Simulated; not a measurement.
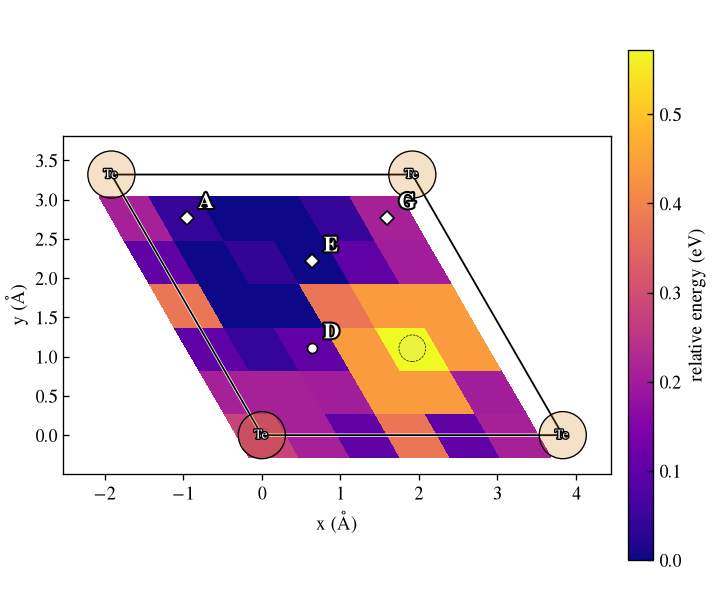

H on a two-dimensional sheet of Te₂Pt of the 1H type (3 atoms of substrate and one adsorbate in a 1 × 1 cell). H is moved over the surface cell; relaxed at each place: the height of the adsorbate's atoms; substrate rigid; the origin of the map has the adsorbate above Te2. Places are given modulo a cell vector. The map is drawn in real space over the plane of the surface. Grid: 6 × 6 points; 10 points were computed and 26 follow by symmetry. Energies: eV, counted from the lowest grid point. At some places the adsorbate sinks to or below the level of the top layer. With one adsorbate in each 1 × 1 cell, its nearest image is 3.8 Å away, so neighbouring adsorbates interact. Theory: DFT PBE+D3(BJ), scalar-relativistic, plane waves, PAW. Settings: cutoff 420 eV, k-mesh 9×9×1, gaussian smearing 0.1 eV, spin-polarised.

The picture shows one coloured cell a grid point, labelled circles for the atoms of the top layer and small ones for the second layer, the outline of one cell of the plane, lettered points.

Is E the lowest point of the computed grid?

Answer. Yes. E, at (3/6, 4/6) of the cell vectors [nearest 1 Te at 1.95 Å], has the lowest energy of the grid.

Rank the lettered points by energy, lowest first.

Answer. E (0.000 eV), A (0.042 eV), D (0.101 eV), G (0.208 eV).

PAW datasets: the set soft_1.

A run of the calculation behind this (4 atoms in its input) needed 38 min on 2 threads of Arm Neoverse N1. The command was `dft run input.yaml --threads 2 --pin off --max-ram 6144MiB --backend cpu --events-out ev --progress --plain --runs-dir out`. The host was shared, and the program was a development build.
